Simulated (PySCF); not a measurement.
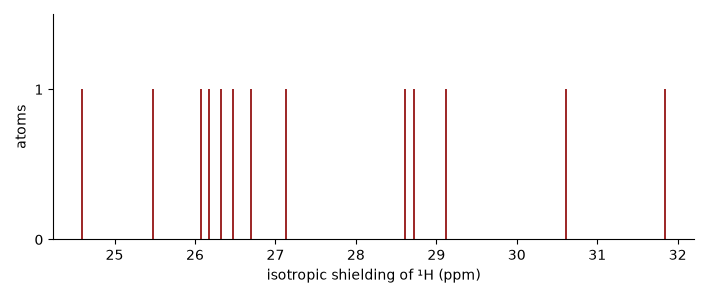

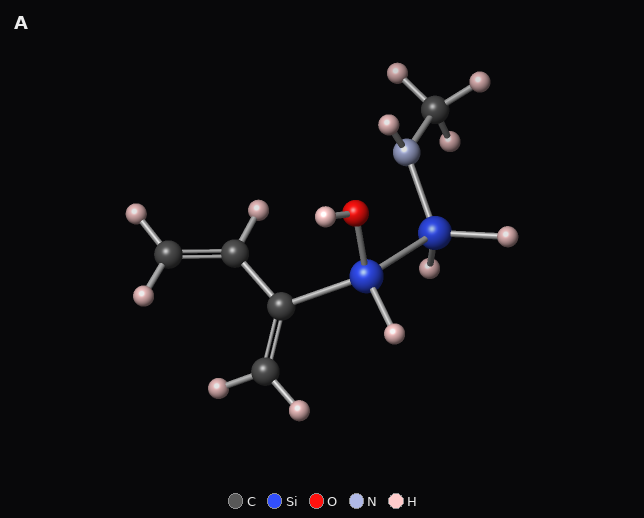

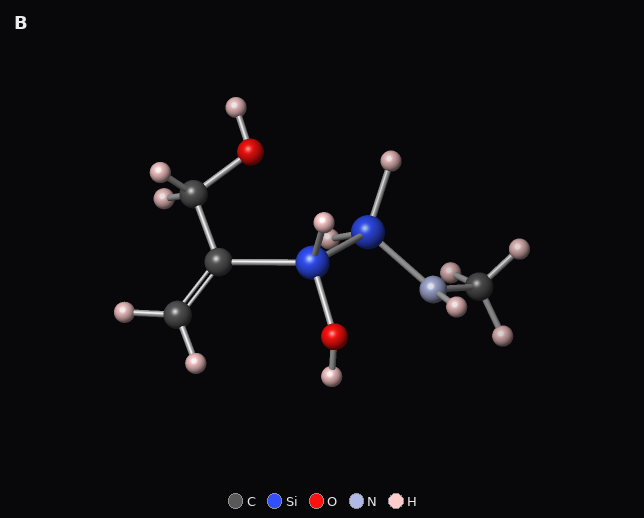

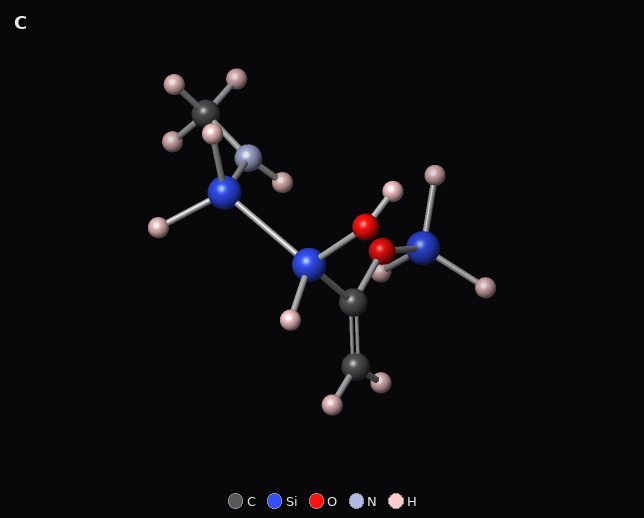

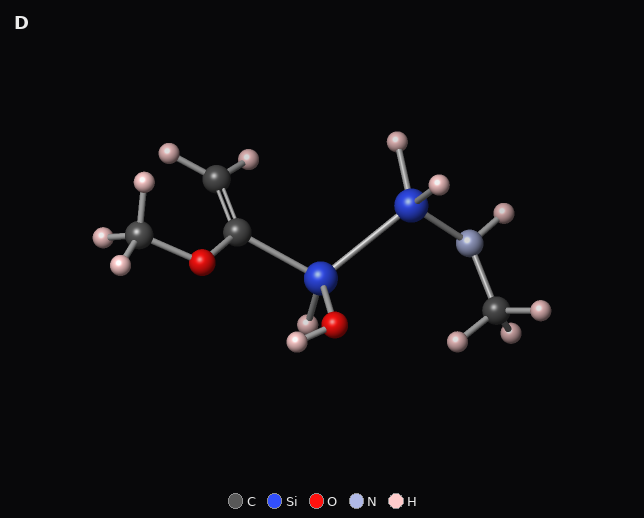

The sticks are computed shieldings of one of the molecules, for one fixed geometry (GFN2-xTB) with near-equal lines merged to their mean. Low shielding means a high chemical shift. Method: GIAO PBE0/pcSseg-1 NMR shielding, non-relativistic, gas phase (PySCF 2.14.0).

Which molecule gives this pattern?

A, `C=CC(=C)[Si@H](O)[SiH2]NC`. Its 13 H atoms give lines at 24.60, 25.47, 26.07, 26.18, 26.32, 26.47, 26.70, 27.13, 28.61, 28.72, 29.12, 30.61, 31.84 ppm.

The geometry is semi-empirical. Around Si such bond lengths and angles can be off by a tenth of an ångström or more and by several degrees, and values that hang on the shape move with them.

Run times: 4 timed runs behind this (PBE0/pcSseg-1 NMR shielding; inputs of 22 atoms) took 88 s to 1.8 min of wall time each, on one thread of Arm Neoverse N1. The hosts were shared, so the times are rough.
